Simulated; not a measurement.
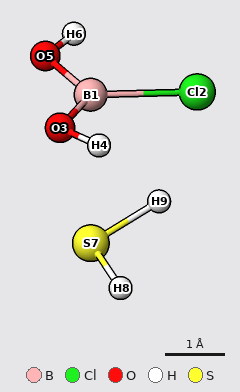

BH4SO2Cl, before the relaxation. Style: ball-and-stick. Shown from a free direction.

The run was meant to prepare an end point of a later path (reaction) calculation, from a guessed geometry; whether the relaxed structure still is that end point isn't judged here.

Method: RKS r2SCAN-D4/def2-SVP.

Input
```yaml
crystal:
  periodic: [false, false, false]
  atoms:
    - { symbol: B, position_ang: [-0.028368, -0.389964, -0.112764] }
    - { symbol: Cl, position_ang: [-0.052823, -0.986764, 1.635683] }
    - { symbol: O, position_ang: [1.148106, -0.294747, -0.761192] }
    - { symbol: H, position_ang: [1.894988, -0.604681, -0.233881] }
    - { symbol: O, position_ang: [-1.193075, -0.204614, -0.763524] }
    - { symbol: H, position_ang: [-1.966691, -0.321334, -0.200448] }
    - { symbol: S, position_ang: [-0.044228, 2.497182, 1.013847] }
    - { symbol: H, position_ang: [1.247421, 2.436707, 1.411126] }
    - { symbol: H, position_ang: [-0.405528, 1.546413, 1.947952] }
basis:
  gaussian: { orbitals: def2-SVP }
hamiltonian:
  xc: r2scan
  dispersion: d4
relax:
  f_tol: 0.03
  max_steps: 50
output:
  orbitals: {}
```

Command:
```bash
dft run input.yaml --threads 4 --pin off --max-ram 5120MiB --backend cpu --events-out ev --progress --plain --runs-dir out
```

Where does the relaxation end?

The atom that moves furthest after the best rigid fit is H8 (1.06 Å). Largest moves by element: H 1.06 Å, S 0.44 Å, Cl 0.40 Å, O 0.31 Å, B 0.08 Å. Some distances before and after: B1–Cl2 1.848 → 1.803 Å, S7–H9 1.381 → 1.350 Å, B1–O3 1.347 → 1.355 Å. The energy falls by 2.98 kcal/mol in 16 geometry steps. Largest force component: 0.58 eV/Å at the start, 0.013 eV/Å at the end. The run took 25 s on 4 threads of Arm Neoverse V2, with other jobs on the host, peak memory 0.17 GiB.

History of the run:

```csv
step,"E − E(0), kcal/mol","largest force component, eV/Å"
0,0.00,0.5839
1,-1.44,0.3622
2,-1.64,0.2630
3,-1.82,0.2205
4,-1.92,0.0466
5,-1.94,0.0928
6,-1.97,0.1811
7,-2.12,0.0478
8,-2.20,0.3337
9,-2.30,0.4574
10,-2.57,0.2815
11,-2.68,0.2869
12,-2.84,0.1928
13,-2.93,0.1339
14,-2.95,0.1115
15,-2.96,0.0683
16,-2.98,0.0133
```

Final geometry:

```xyz
9

B    -0.0692   -0.4441   -0.0787
Cl   -0.2825   -1.2870    1.5007
O     1.1759   -0.1171   -0.5032
H     1.8687   -0.4320    0.0887
O    -1.1258   -0.1568   -0.8604
H    -1.9729   -0.3657   -0.4501
S    -0.0524    2.6534    1.4252
H     0.7914    2.1409    0.5027
H     0.2666    1.6864    2.3118
```

The end point in the same view:

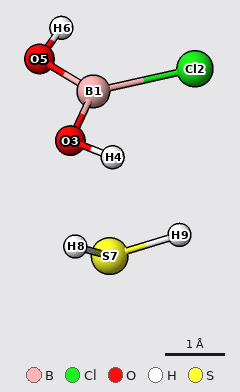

Limits of the set-up: the start holds two separate molecules, 2.6 Å apart at their closest, whose relative position is a soft coordinate.
